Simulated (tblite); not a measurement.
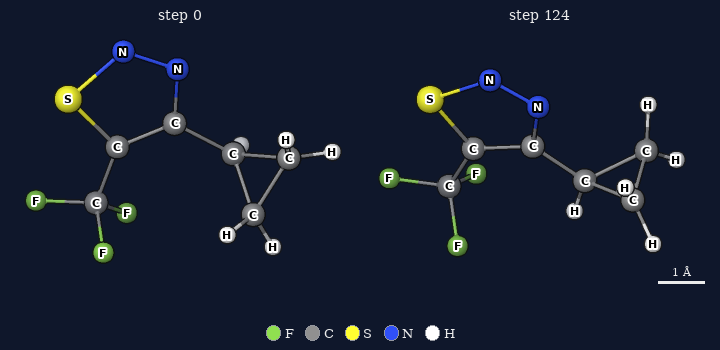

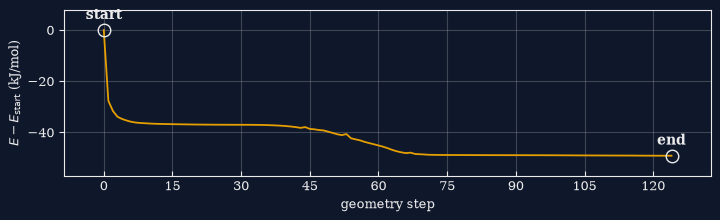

First and last geometry of a relaxation of C6H5F3N2S, with the history of the run. A ball-and-stick model, seen at a tilt.

Level of theory: GFN2-xTB geometry optimisation, gas phase in tblite 0.8.0. 

**What do the curves and the structures tell?**

It converged. The largest moves after the best rigid fit, 1.65 Å, are those of H atoms. By element the largest moves are H 1.65 Å, F 1.10 Å, N 1.00 Å, C 0.91 Å, S 0.08 Å. Near-neighbour distances that change, for instance: C–C 1.560 → 1.459 Å, N–N 1.319 → 1.255 Å, C–N 1.391 → 1.348 Å, C–F 1.369 → 1.338 Å. Among the angles between lasting bonds that change: C–C–N 115.3° → 111.1°, N–N–C 111.4° → 115.4°, C–C–C 131.2° → 127.5°. Among other motions, torsion angles change about C–C by about 80°, C–C by about 20°. After 124 geometry steps the energy has fallen by 49.1 kJ/mol.
